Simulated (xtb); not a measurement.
Frequency calculation of C2H8F2Si2 (part 1 of 2)

- system: C2H8F2Si2, SMILES C[SiH2][Si](C)(F)F
- method: GFN2-xTB (xtb 6.7.1 later snapshot)

The geometry was optimised with GFN2-xTB.

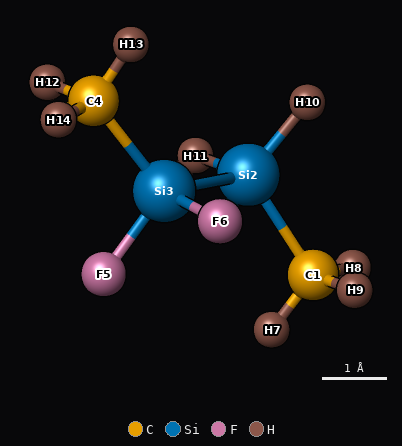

The input geometry (ball-and-stick view, seen at a tilt; atoms are numbered from 1 in the order of the input). Bond lengths as drawn: C–H 1.09 Å, C–Si 1.89 to 1.90 Å, F–Si 1.61 Å, H–Si 1.47 Å and Si–Si 2.30 Å.

### Input file (input.xyz)
```
14

C     -1.40557     0.49042     2.10896
Si    -0.05129    -0.45484     1.17139
Si     0.13159     0.28098    -1.00015
C      1.41773    -0.46371    -2.16991
F     -1.28733     0.19704    -1.76542
F      0.33119     1.88191    -1.05854
H     -2.37401     0.36294     1.63181
H     -1.49570     0.14655     3.13577
H     -1.19275     1.55616     2.13507
H      1.22585    -0.28387     1.88289
H     -0.36628    -1.89223     1.20449
H      1.26603    -1.53110    -2.30023
H      2.42679    -0.31986    -1.79520
H      1.36084     0.00039    -3.15213
```

Command:
```bash
xtb input.xyz --hess -c 0 -P 1 | tee out.txt
```

### Output
```
* xtb version 6.7.1
   ID    Z sym.   atoms
    1    6 C      1, 4
    2   14 Si     2, 3
    3    9 F      5, 6
    4    1 H      7-14

           -------------------------------------------------
          |                Calculation Setup                |
           -------------------------------------------------

          program call               : xtb input.xyz --hess -c 0 -P 1
          coordinate file            : input.xyz
          omp threads                :                     1

           -------------------------------------------------
          |                 G F N 2 - x T B                 |
           -------------------------------------------------

      * Hamiltonian:
        H0-scaling (s, p, d)           1.850000    2.230000    2.230000
        zeta-weighting                 0.500000
      * Dispersion:
        s8                             2.700000
        a1                             0.520000
        a2                             5.000000
        s9                             5.000000
      * Repulsion:
        kExp                           1.500000    1.000000
        rExp                           1.000000
      * Coulomb:
        alpha                          2.000000
        third order                    shell-resolved
        anisotropic                    true
        a3                             3.000000
        a5                             4.000000
        cn-shift                       1.200000
        cn-exp                         4.000000
        max-rad                        5.000000

          ...................................................
          :                      SETUP                      :
          :.................................................:
          :  # basis functions                  44          :
          :  # atomic orbitals                  42          :
          :  # shells                           22          :
          :  # electrons                        38          :
          :  max. iterations                   250          :
          :  Hamiltonian                  GFN2-xTB          :
          :  restarted?                      false          :
          :  GBSA solvation                  false          :
          :  PC potential                    false          :
          :  electronic temp.          300.0000000     K    :
          :  accuracy                    1.0000000          :
          :  -> integral cutoff          0.2500000E+02      :
          :  -> integral neglect         0.1000000E-07      :
          :  -> SCF convergence          0.1000000E-05 Eh   :
          :  -> wf. convergence          0.1000000E-03 e    :
          :  Broyden damping             0.4000000          :
          :  net charge                          0          :
          :  unpaired electrons                  0          :
          ...................................................

 iter      E             dE          RMSdq      gap      omega  full diag
   1    -21.4825456 -0.214825E+02  0.500E+00    4.97       0.0  T
   2    -21.5607677 -0.782221E-01  0.273E+00    4.52       1.0  T
   3    -21.5661591 -0.539135E-02  0.156E+00    4.70       1.0  T
   4    -21.5671772 -0.101816E-02  0.963E-01    4.74       1.0  T
   5    -21.5689578 -0.178055E-02  0.597E-01    4.75       1.0  T
   6    -21.5689743 -0.164962E-04  0.293E-01    4.76       1.0  T
   7    -21.5692042 -0.229936E-03  0.705E-02    4.74       1.0  T
   8    -21.5692059 -0.165650E-05  0.240E-02    4.74       1.1  T
   9    -21.5692063 -0.455159E-06  0.103E-02    4.74       2.6  T
  10    -21.5692064 -0.580288E-07  0.496E-03    4.74       5.4  T
  11    -21.5692064 -0.346479E-07  0.257E-03    4.74      10.4  T
  12    -21.5692064 -0.407555E-08  0.689E-04    4.74      38.8  T
  13    -21.5692064  0.485151E-09  0.420E-04    4.74      63.7  T

   *** convergence criteria satisfied after 13 iterations ***

         #    Occupation            Energy/Eh            Energy/eV
      -------------------------------------------------------------
         1        2.0000           -0.8796518             -23.9365
       ...           ...                  ...                  ...
        13        2.0000           -0.4756189             -12.9422
        14        2.0000           -0.4744868             -12.9114
        15        2.0000           -0.4737864             -12.8924
        16        2.0000           -0.4542405             -12.3605
        17        2.0000           -0.4332664             -11.7898
        18        2.0000           -0.4192527             -11.4084
        19        2.0000           -0.3808338             -10.3630 (HOMO)
        20                         -0.2067589              -5.6262 (LUMO)
        21                         -0.2061510              -5.6097
        22                         -0.1738503              -4.7307
        23                         -0.1410051              -3.8369
        24                         -0.1376647              -3.7460
       ...                                ...                  ...
        42                          0.9709550              26.4210
      -------------------------------------------------------------
                  HL-Gap            0.1740749 Eh            4.7368 eV
             Fermi-level           -0.2937963 Eh           -7.9946 eV

 SCC (total)                   0 d,  0 h,  0 min,  0.014 sec
 SCC setup                      ...        0 min,  0.000 sec (  0.779%)
 Dispersion                     ...        0 min,  0.000 sec (  0.502%)
 classical contributions        ...        0 min,  0.000 sec (  0.107%)
 integral evaluation            ...        0 min,  0.002 sec ( 12.657%)
 iterations                     ...        0 min,  0.008 sec ( 57.331%)
 molecular gradient             ...        0 min,  0.004 sec ( 27.532%)
 printout                       ...        0 min,  0.000 sec (  0.844%)

         :::::::::::::::::::::::::::::::::::::::::::::::::::::
         ::                     SUMMARY                     ::
         :::::::::::::::::::::::::::::::::::::::::::::::::::::
         :: total energy             -21.393354825234 Eh    ::
         :: gradient norm              0.000036983778 Eh/a0 ::
         :: HOMO-LUMO gap              4.736818626063 eV    ::
         ::.................................................::
         :: SCC energy               -21.569188933476 Eh    ::
         :: -> isotropic ES            0.050604967300 Eh    ::
         :: -> anisotropic ES          0.001936483964 Eh    ::
         :: -> anisotropic XC          0.004479924232 Eh    ::
         :: -> dispersion             -0.008642814983 Eh    ::
         :: repulsion energy           0.175834108242 Eh    ::
         :: add. restraining           0.000000000000 Eh    ::
         :: total charge               0.000000000000 e     ::
         :::::::::::::::::::::::::::::::::::::::::::::::::::::

           -------------------------------------------------
          |                Numerical Hessian                |
           -------------------------------------------------
step length          :   0.00500
SCC accuracy         :   0.30000
Hessian scale factor :   1.00000
frozen atoms in %    :   0.00000    0
RMS gradient         :   0.00004
estimated CPU  time      0.01 min

writing file <hessian>, containing the non-mass-weighted Hessian matrix in atomic units (Eₕ/Bohr²).

 projected vibrational frequencies (cm⁻¹)
eigval :       -0.00    -0.00    -0.00     0.00     0.00     0.00
eigval :       -4.92    82.81    83.63   112.92   139.50   149.65
eigval :      184.44   235.70   250.38   415.35   445.81   566.14
eigval :      660.32   729.38   756.02   778.81   787.52   804.05
eigval :      819.49   826.35   844.71   849.66  1365.53  1377.24
eigval :     1472.23  1476.05  1477.75  1480.16  2188.35  2195.91
eigval :     3023.51  3029.04  3031.37  3034.24  3043.03  3047.92
           -------------------------------------------------
          |                Property Printout                |
           -------------------------------------------------

    * Orbital Energies and Occupations

         #    Occupation            Energy/Eh            Energy/eV
      -------------------------------------------------------------
         1        2.0000           -0.8796488             -23.9365
       ...           ...                  ...                  ...
         7        2.0000           -0.5211307             -14.1807
         8        2.0000           -0.5129944             -13.9593
         9        2.0000           -0.5120540             -13.9337
        10        2.0000           -0.5015015             -13.6465
        11        2.0000           -0.4927364             -13.4080
        12        2.0000           -0.4756457             -12.9430
        13        2.0000           -0.4756192             -12.9423
        14        2.0000           -0.4744886             -12.9115
        15        2.0000           -0.4737880             -12.8924
        16        2.0000           -0.4542388             -12.3605
        17        2.0000           -0.4332665             -11.7898
        18        2.0000           -0.4192534             -11.4085
        19        2.0000           -0.3808310             -10.3629 (HOMO)
        20                         -0.2067564              -5.6261 (LUMO)
        21                         -0.2061475              -5.6096
        22                         -0.1738481              -4.7306
        23                         -0.1410016              -3.8368
        24                         -0.1376616              -3.7460
        25                         -0.0743494              -2.0231
        26                         -0.0649099              -1.7663
        27                         -0.0331650              -0.9025
        28                          0.0410013               1.1157
        29                          0.0492540               1.3403
        30                          0.1693690               4.6088
       ...                                ...                  ...
        42                          0.9709597              26.4212
      -------------------------------------------------------------
                  HL-Gap            0.1740746 Eh            4.7368 eV
             Fermi-level           -0.2937937 Eh           -7.9945 eV
```

Time and hardware: the xtb run behind this (14 atoms in its input) took 0.86 s of wall time on one thread of Arm Neoverse N1. The host was shared with other jobs, which can slow a run.
